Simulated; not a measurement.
# Breaking a chain at one bond: linear Bi chain

Runs of a linear Bi chain, by PBE; each point is a run of its own. Spin–orbit coupling is left out, which changes the bands of Bi strongly. Both spins are treated alike. The vertical scale is logarithmic.

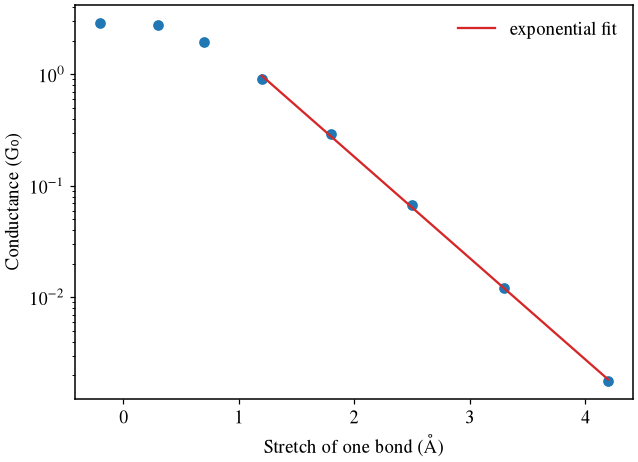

With the bond near its usual length the chain conducts 2.92 G₀; stretched by 4.2 Å it has 0.0018 G₀ left. Beyond 0.9 Å of stretch the conductance falls by a factor e for every 0.48 Å, which is a decay of β = 2.09 per Å.

```
Stretch of one bond (Å)  Conductance (G₀)
                   −0.2              2.92
                    0.3              2.78
                    0.7              1.96
                    1.2             0.916
                    1.8             0.290
                    2.5            0.0671
                    3.3            0.0121
                    4.2           0.00177
```

Values given without a source come from calculations.

Measured cost of this study's runs, whether or not they are used above (SCF, transmission and DOS, PBE, Bi, 12 atoms, k-mesh 1×1×4, cutoff 420 eV): 8 runs, 33 to 41 s each, on 4 threads of Intel Xeon Platinum 8488C (Sapphire Rapids), shared host.
